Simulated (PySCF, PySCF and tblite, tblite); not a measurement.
# C₅H₈F₂OS: conformers and averaged spectra, part 2 of 2

PySCF and tblite. Atoms count from 0.

## Step 5: Shieldings, conformer 2: PBE0/pcSseg-1

What the job is given:

```
{"job": {"xc": "PBE0", "basis": "pcSseg-1", "kind": "nmr", "pop": false}, "charge": 0, "multiplicity": 1}
C     -0.959326    -1.518330    -0.695727
C     -1.488229    -0.127348    -0.340688
C     -0.373776     0.826775    -0.064402
C      0.040897     1.758826    -0.897846
F      1.030310     2.618635    -0.644100
F     -0.433105     1.983484    -2.122491
S      0.402251     0.755023     1.610940
C      1.976901    -0.008177     1.011620
O     -0.319342    -0.297837     2.314599
H     -0.442092    -1.950387     0.156791
H     -0.280836    -1.469498    -1.545127
H     -1.789897    -2.169488    -0.954073
H     -2.113048     0.254408    -1.150280
H     -2.087184    -0.206996     0.569149
H      2.567846    -0.247743     1.889736
H      1.766259    -0.910637     0.450638
H      2.495372     0.721320     0.401352
```

Standard output:

```text
coarse grid: 15272 points
cycle   1  E = -867.3606909343  dE =  1.521e+00  |g| = 1.083e+00  |ddm| = 3.927e+00
cycle   2  E = -866.4644611482  dE =  8.962e-01  |g| = 2.346e+00  |ddm| = 4.562e+00
cycle   3  E = -867.5584209718  dE = -1.094e+00  |g| = 3.553e-01  |ddm| = 3.993e+00
cycle   4  E = -867.5814585770  dE = -2.304e-02  |g| = 1.391e-01  |ddm| = 4.986e-01
cycle   5  E = -867.5848743197  dE = -3.416e-03  |g| = 4.357e-02  |ddm| = 1.397e-01
cycle   6  E = -867.5852981593  dE = -4.238e-04  |g| = 1.384e-02  |ddm| = 5.452e-02
cycle   7  E = -867.5853377515  dE = -3.959e-05  |g| = 3.633e-03  |ddm| = 1.488e-02
cycle   8  E = -867.5853404471  dE = -2.696e-06  |g| = 9.478e-04  |ddm| = 3.914e-03
final grid: 145184 points
cycle   9  E = -867.6638181537  dE = -4.321e-05  |g| = 1.220e-02  |ddm| = 3.828e-02
cycle  10  E = -867.6637658842  dE =  5.227e-05  |g| = 2.000e-02  |ddm| = 3.382e-02
cycle  11  E = -867.6638494972  dE = -8.361e-05  |g| = 3.289e-03  |ddm| = 2.413e-02
cycle  12  E = -867.6638516082  dE = -2.111e-06  |g| = 3.427e-04  |ddm| = 3.481e-03
cycle  13  E = -867.6638516266  dE = -1.835e-08  |g| = 1.548e-04  |ddm| = 4.016e-04
cycle  14  E = -867.6638516299  dE = -3.362e-09  |g| = 4.602e-05  |ddm| = 1.543e-04
cycle  15  E = -867.6638516304  dE = -4.193e-10  |g| = 1.270e-05  |ddm| = 6.327e-05
converged SCF energy = -867.6638516304

GIAO shielding tensors (ppm)
atom      isotropic    diamagn.    paramagn.     s11        s22        s33       span
  0 C      169.379     248.659     -79.280    154.797    167.522    185.819     31.022
  1 C      167.734     244.410     -76.676    152.021    169.201    181.981     29.960
  2 C       71.709     269.383    -197.675     26.845     70.246    118.034     91.190
  3 C       24.884     249.765    -224.882    -55.718     48.320     82.049    137.766
  4 F      253.676     474.720    -221.044    205.128    248.406    307.494    102.365
  5 F      254.234     474.917    -220.683    210.497    234.067    318.138    107.642
  6 S      185.487    1052.588    -867.101     33.052     94.534    428.877    395.825
  7 C      138.542     254.615    -116.073    106.742    126.703    182.181     75.439
  8 O      295.454     398.112    -102.658     72.127    305.395    508.839    436.711
  9 H       29.961      31.394      -1.433     25.059     30.494     34.330      9.271
 10 H       30.832      31.355      -0.523     27.063     29.374     36.058      8.995
 11 H       30.433      28.887       1.546     25.917     27.036     38.346     12.429
 12 H       29.298      30.417      -1.119     23.773     28.556     35.565     11.792
 13 H       28.985      30.235      -1.250     25.069     27.513     34.373      9.304
 14 H       29.161      29.031       0.131     26.150     26.521     34.813      8.662
 15 H       28.905      32.469      -3.564     25.209     29.814     31.692      6.483
 16 H       29.576      31.287      -1.711     25.712     29.001     34.015      8.303
```

It took 39 s on 1 thread of Intel Xeon Platinum 8488C, shared host; peak memory 0.91 GiB.

This run: HOMO -6.89 eV, LUMO -0.27 eV; dipole 2.12 D.

## Step 6: Shieldings, conformer 3: PBE0/pcSseg-1

What the job is given:

```
{"job": {"xc": "PBE0", "basis": "pcSseg-1", "kind": "nmr", "pop": false}, "charge": 0, "multiplicity": 1}
C      2.110881     0.756288    -0.972137
C      1.110014     0.848751     0.179763
C      0.135761    -0.284309     0.115613
C      0.156837    -1.325538     0.923399
F      1.011155    -1.482923     1.938981
F     -0.682194    -2.348670     0.902673
S     -1.031672    -0.186395    -1.311297
C     -2.509197     0.139125    -0.249165
O     -1.202286    -1.528269    -1.843147
H      1.589881     0.736355    -1.926522
H      2.703733    -0.150421    -0.884742
H      2.780858     1.611673    -0.955682
H      1.638388     0.840160     1.134596
H      0.554743     1.786294     0.098757
H     -2.700269    -0.730262     0.369333
H     -2.320475     1.019397     0.354158
H     -3.353153     0.310773    -0.909581
```

Standard output:

```text
coarse grid: 15272 points
cycle   1  E = -867.3513566842  dE =  1.541e+00  |g| = 1.088e+00  |ddm| = 3.929e+00
cycle   2  E = -866.4754248233  dE =  8.759e-01  |g| = 2.324e+00  |ddm| = 4.277e+00
cycle   3  E = -867.5444271139  dE = -1.069e+00  |g| = 3.931e-01  |ddm| = 3.755e+00
cycle   4  E = -867.5738645778  dE = -2.944e-02  |g| = 1.459e-01  |ddm| = 5.352e-01
cycle   5  E = -867.5778914240  dE = -4.027e-03  |g| = 5.221e-02  |ddm| = 1.471e-01
cycle   6  E = -867.5785028624  dE = -6.114e-04  |g| = 1.165e-02  |ddm| = 5.519e-02
cycle   7  E = -867.5785300864  dE = -2.722e-05  |g| = 3.945e-03  |ddm| = 1.347e-02
cycle   8  E = -867.5785333089  dE = -3.222e-06  |g| = 8.538e-04  |ddm| = 4.149e-03
final grid: 145184 points
cycle   9  E = -867.6580187429  dE = -3.441e-05  |g| = 1.261e-02  |ddm| = 3.236e-02
cycle  10  E = -867.6579575504  dE =  6.119e-05  |g| = 2.128e-02  |ddm| = 3.515e-02
cycle  11  E = -867.6580513757  dE = -9.383e-05  |g| = 3.651e-03  |ddm| = 2.581e-02
cycle  12  E = -867.6580540717  dE = -2.696e-06  |g| = 3.129e-04  |ddm| = 3.569e-03
cycle  13  E = -867.6580540854  dE = -1.368e-08  |g| = 1.739e-04  |ddm| = 3.886e-04
cycle  14  E = -867.6580540911  dE = -5.675e-09  |g| = 3.881e-05  |ddm| = 1.476e-04
cycle  15  E = -867.6580540914  dE = -3.274e-10  |g| = 1.408e-05  |ddm| = 4.775e-05
converged SCF energy = -867.6580540914

GIAO shielding tensors (ppm)
atom      isotropic    diamagn.    paramagn.     s11        s22        s33       span
  0 C      170.022     246.702     -76.680    155.890    167.715    186.461     30.571
  1 C      164.230     244.622     -80.392    155.352    166.646    170.693     15.341
  2 C       67.954     272.488    -204.534     20.863     59.024    123.975    103.112
  3 C       18.992     248.673    -229.680    -57.518     47.507     66.988    124.507
  4 F      245.250     475.491    -230.240    202.711    224.664    308.376    105.665
  5 F      252.411     474.522    -222.110    198.862    272.278    286.094     87.232
  6 S      168.449    1052.385    -883.935    -47.821     93.328    459.842    507.663
  7 C      140.722     254.193    -113.471    109.925    128.195    184.047     74.122
  8 O      266.123     395.049    -128.926     37.079    275.945    485.346    448.267
  9 H       30.118      29.399       0.718     25.274     30.073     35.006      9.733
 10 H       30.540      29.441       1.099     26.528     28.889     36.202      9.673
 11 H       30.502      27.775       2.727     25.941     27.330     38.233     12.292
 12 H       29.298      31.009      -1.711     24.398     28.740     34.757     10.359
 13 H       30.228      30.912      -0.684     25.322     29.541     35.820     10.498
 14 H       28.582      31.224      -2.642     24.787     29.300     31.658      6.871
 15 H       29.903      31.483      -1.580     26.314     28.714     34.679      8.365
 16 H       29.074      28.710       0.364     25.964     26.760     34.497      8.533
```

It took 38 s on 1 thread of Intel Xeon Platinum 8488C, shared host; peak memory 0.9 GiB.

This run: HOMO -6.87 eV, LUMO -0.30 eV; dipole 3.96 D.

## Step 7: Shieldings, conformer 4: PBE0/pcSseg-1

What the job is given:

```
{"job": {"xc": "PBE0", "basis": "pcSseg-1", "kind": "nmr", "pop": false}, "charge": 0, "multiplicity": 1}
C     -1.756642    -0.332071     1.068473
C     -1.473323    -0.790536    -0.361354
C     -0.070559    -0.455722    -0.760384
C      0.238731     0.295682    -1.797942
F     -0.648846     0.862520    -2.620306
F      1.459335     0.638830    -2.179854
S      1.234632    -1.269199     0.265863
C      1.908532     0.307224     0.955601
O      2.246979    -1.774550    -0.647397
H     -1.081223    -0.818727     1.767475
H     -2.777233    -0.585551     1.341811
H     -1.638908     0.745716     1.154118
H     -1.600294    -1.874241    -0.420607
H     -2.180893    -0.325087    -1.049732
H      2.669632     0.040781     1.682117
H      2.356458     0.884257     0.155183
H      1.106624     0.853670     1.437025
```

Standard output:

```text
coarse grid: 15272 points
cycle   1  E = -867.3509148629  dE =  1.542e+00  |g| = 1.088e+00  |ddm| = 3.931e+00
cycle   2  E = -866.4667092285  dE =  8.842e-01  |g| = 2.329e+00  |ddm| = 4.255e+00
cycle   3  E = -867.5438238065  dE = -1.077e+00  |g| = 3.950e-01  |ddm| = 3.747e+00
cycle   4  E = -867.5735585095  dE = -2.973e-02  |g| = 1.450e-01  |ddm| = 5.381e-01
cycle   5  E = -867.5774854626  dE = -3.927e-03  |g| = 5.245e-02  |ddm| = 1.457e-01
cycle   6  E = -867.5781055460  dE = -6.201e-04  |g| = 1.184e-02  |ddm| = 5.579e-02
cycle   7  E = -867.5781340461  dE = -2.850e-05  |g| = 3.930e-03  |ddm| = 1.379e-02
cycle   8  E = -867.5781372634  dE = -3.217e-06  |g| = 8.962e-04  |ddm| = 4.268e-03
final grid: 145184 points
cycle   9  E = -867.6575052973  dE = -3.550e-05  |g| = 1.243e-02  |ddm| = 3.122e-02
cycle  10  E = -867.6574447467  dE =  6.055e-05  |g| = 2.111e-02  |ddm| = 3.571e-02
cycle  11  E = -867.6575370819  dE = -9.234e-05  |g| = 3.527e-03  |ddm| = 2.582e-02
cycle  12  E = -867.6575395721  dE = -2.490e-06  |g| = 3.248e-04  |ddm| = 3.415e-03
cycle  13  E = -867.6575395884  dE = -1.627e-08  |g| = 1.659e-04  |ddm| = 4.242e-04
cycle  14  E = -867.6575395935  dE = -5.170e-09  |g| = 4.527e-05  |ddm| = 1.528e-04
cycle  15  E = -867.6575395940  dE = -4.632e-10  |g| = 1.382e-05  |ddm| = 5.299e-05
converged SCF energy = -867.6575395940

GIAO shielding tensors (ppm)
atom      isotropic    diamagn.    paramagn.     s11        s22        s33       span
  0 C      171.227     248.558     -77.331    160.290    168.794    184.599     24.309
  1 C      163.398     244.159     -80.760    155.392    165.044    169.758     14.366
  2 C       68.956     271.465    -202.509     18.269     61.153    127.446    109.177
  3 C       18.513     248.408    -229.895    -57.572     46.355     66.754    124.326
  4 F      245.964     474.980    -229.016    204.165    228.941    304.785    100.620
  5 F      251.255     474.533    -223.278    197.280    269.237    287.247     89.967
  6 S      171.175    1051.645    -880.469    -22.778     88.216    448.088    470.866
  7 C      140.369     254.670    -114.301    107.626    129.866    183.615     75.989
  8 O      272.139     392.952    -120.813     36.343    287.845    492.231    455.888
  9 H       30.950      30.391       0.559     26.380     31.064     35.407      9.028
 10 H       30.521      28.195       2.326     25.891     27.427     38.245     12.354
 11 H       31.175      30.991       0.184     27.608     29.519     36.398      8.790
 12 H       29.283      29.217       0.067     24.751     27.707     35.391     10.640
 13 H       29.235      30.401      -1.166     24.036     28.908     34.761     10.725
 14 H       29.068      29.147      -0.079     26.059     26.669     34.475      8.416
 15 H       28.394      31.638      -3.244     24.540     29.302     31.340      6.800
 16 H       29.862      32.261      -2.399     26.174     29.503     33.910      7.736
```

Wall time 39 s (1 thread of Intel Xeon Platinum 8488C, shared host); peak memory 0.9 GiB.

Key values: HOMO -6.88 eV, LUMO -0.35 eV; dipole 4.10 D.

## Step 8: The ensemble: properties at PBE0/pcSseg-1

What the job is given:

```
{"job": {"study": "conf", "smiles": "CCC(=C(F)F)[S@](C)=O", "search": {"seed": 1505, "n_embed": 90, "ff_keep": 18, "window": 3.0, "nmax": 10, "temps": [150, 200, 250, 298.15, 400], "t_ref": 298.15, "order": 0.001}, "level": {"nmr": {"xc": "PBE0", "basis": "pcSseg-1"}}, "kind": "conf"}, "charge": 0, "multiplicity": 1}
C     -2.273734    -0.670062     0.243706
C     -1.002257    -0.603051    -0.604056
C     -0.066890     0.429645    -0.071257
C     -0.094084     1.707900    -0.388080
F     -0.895120     2.272833    -1.290662
F      0.719473     2.635607     0.122152
S      1.091542    -0.120476     1.259431
C      2.585981    -0.027991     0.175191
O      0.816786    -1.542094     1.427379
H     -2.022041    -0.922522     1.270528
H     -2.937941    -1.435275    -0.148106
H     -2.793907     0.284894     0.231199
H     -0.494625    -1.568911    -0.548413
H     -1.253847    -0.384788    -1.643541
H      3.415647    -0.442918     0.738390
H      2.421347    -0.612602    -0.722951
H      2.776672     1.011840    -0.060819
```

Standard output:

```text
conformer  sym    E(xTB)   E(DFT)   G(298.15 K)  weight  dipole/D
    1     C1      0.000    0.068    0.000   0.5451    1.954
    2     C1      0.365    0.000    0.109   0.4538    2.119
    3     C1      1.835    3.909    3.944   0.0007    3.962
    4     C1      1.942    4.069    4.374   0.0003    4.102

mean shielding (ppm) by class
class atoms           150 K      200 K      250 K   298.15 K      400 K
  0 C  0             168.93    168.927    168.925    168.926    168.933
  1 C  1            169.502    169.515     169.52    169.518    169.492
  2 C  2             70.629     70.621     70.616     70.613     70.602
  3 C  3             24.611     24.609     24.606     24.602     24.574
  4 F  4            254.204    254.208    254.207    254.202     254.16
  5 F  5            253.779    253.775    253.773    253.771    253.763
  6 S  6            191.803    191.848    191.865    191.857    191.752
  7 C  7            138.946    138.949    138.951    138.953    138.961
  8 O  8            293.806    293.793    293.781    293.759    293.638
  9 H  9,10,11       30.518     30.519     30.519     30.519      30.52
 10 H  12            29.089     29.088     29.087     29.087     29.088
 11 H  13            29.229      29.23     29.232     29.232     29.235
 12 H  14,15,16      29.288     29.289     29.289     29.289     29.288
```

The search (ETKDG and KDG, MMFF94s, GFN2-xTB) embedded 90 structures, kept 7 distinct ones after the force field and 4 after xTB; 4 were carried on (window 3.0 kcal/mol at the search's own energies). Energies: PBE0/pcSseg-1 with D3(BJ).

The conformers at 298 K:

```
no.  group  mirror pair  ΔE xTB  ΔE DFT    ΔG  weight (%)  μ (D)  C0–C1–C2–S6 (°)  C1–C2–S6–O8 (°)     A, B, C (GHz)
  1     C1           no    0.00    0.07  0.00        54.5   1.95               87                2  1.64, 1.21, 0.79
  2     C1           no    0.36    0.00  0.11        45.4   2.12              -80                0  1.71, 1.16, 0.83
  3     C1           no    1.83    3.91  3.94         0.1   3.96              -69              140  1.52, 1.24, 0.86
  4     C1           no    1.94    4.07  4.37         0.0   4.10               62              136  1.50, 1.28, 0.86
```

Energies in kcal/mol. ΔG holds xTB vibrations and rotation, symmetry numbers and mirror pairs.

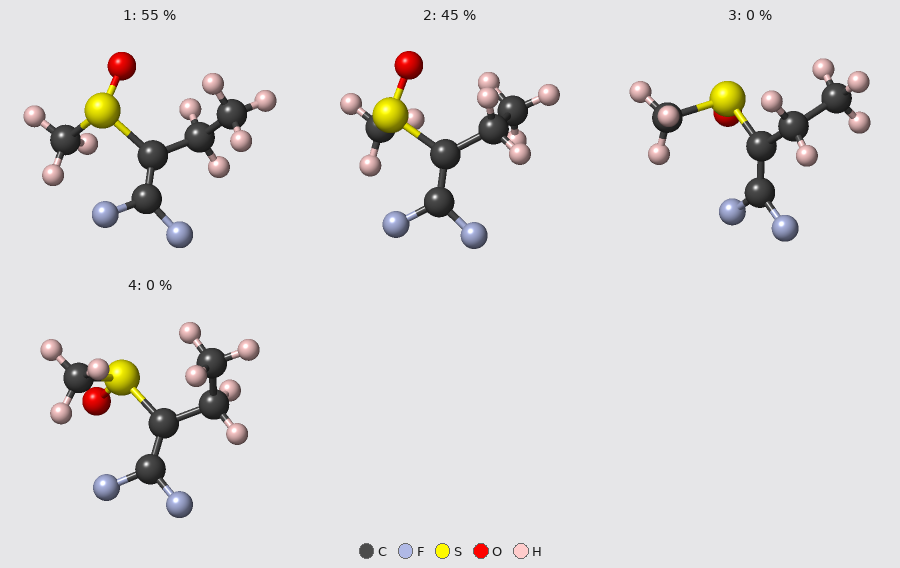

The conformers with their weights.

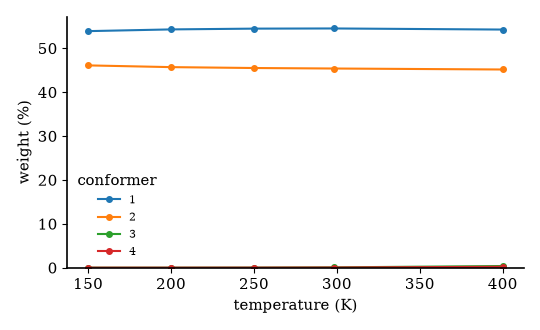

Weights against temperature.

How the weights hang on the way they are made:

```
                                  scheme    1    2   3   4  mean μ (D)
                         DFT free energy   55   45   0   0        2.03
            DFT energy, symmetry counted   47   53   0   0        2.04
                        DFT energy alone   47   53   0   0        2.04
            xTB energy, symmetry counted   62   33   3   2        2.12
                         xTB free energy   69   28   3   1        2.08
                   lowest conformer only  100    0   0   0        1.95
                           equal weights   25   25  25  25        3.03
conformers found from three starts alone    0  100   0   0        2.12
```

Shifts against references run at the same level ($^{13}$C TMS 186.9, $^{33}$S CS2 504, $^{19}$F CFCl3 170.9, $^{17}$O H2O 336.1, $^{1}$H TMS 31.72 ppm of shielding), by class of atoms, at 298 K:

```
        atoms                              environment  no. 1  no. 2  no. 3  average
           C3          fully substituted alkene carbon  162.5  162.0  167.9    162.3
           C2          fully substituted alkene carbon  117.2  115.2  119.0    116.3
           C7                methyl carbon bonded to S   47.6   48.4   46.2     48.0
           C0                            methyl carbon   18.4   17.5   16.9     18.0
           C1                          allylic sp3 CH2   15.9   19.2   22.7     17.4
          H12           hydrogen on an allylic sp3 CH2   2.81   2.42   2.42     2.63
          H13           hydrogen on an allylic sp3 CH2   2.28   2.73   1.49     2.48
H14, H15, H16  hydrogen on a methyl carbon bonded to S   2.36   2.50   2.53     2.43
 H9, H10, H11              hydrogen on a methyl carbon   1.11   1.31   1.33     1.20
           F5                         vinylic fluorine  -82.4  -83.3  -81.5    -82.8
           F4                         vinylic fluorine  -83.7  -82.7  -74.3    -83.3
           S6                         sulfoxide sulfur    307    318    335      312
           O8                               S=O oxygen   43.7   40.6   70.0     42.3
```

Effective distances for nuclear Overhauser effects, ⟨r⁻⁶⟩^(−1/6) over all pairs of two classes (Å): H12···H13 1.78; H9···H12 2.60; H9···H13 2.60; H9···H14 3.70; H12···H14 3.83; H13···H14 4.30.

## Step 9: Outcome

This closing draws on all 2 parts.

| quantity | value |
| --- | --- |
| conformers | 4; the first in weight is no. 1 (C1), 55 % at 298 K |
| root-mean-square dipole | 2.03 D |
| averaged $^{13}$C shifts (PBE0/pcSseg-1) | 162.3, 116.3, 48.0, 18.0, 17.4 ppm |
| averaged $^{1}$H shifts (PBE0/pcSseg-1) | 2.63, 2.48, 2.43, 1.20 ppm |
| averaged $^{19}$F shifts (PBE0/pcSseg-1) | -82.8, -83.3 ppm |

In words: Conformer 1 leads with 55 % at 298 K, and its share goes from 54 % at 150 K to 54 % at 400 K. It is not the lowest in DFT energy (no. 2 is): thermal terms favour it. Among conformers over 5 %, H13 differs by 0.45 ppm, while the average moves by 0.01 ppm from 150 to 400 K.
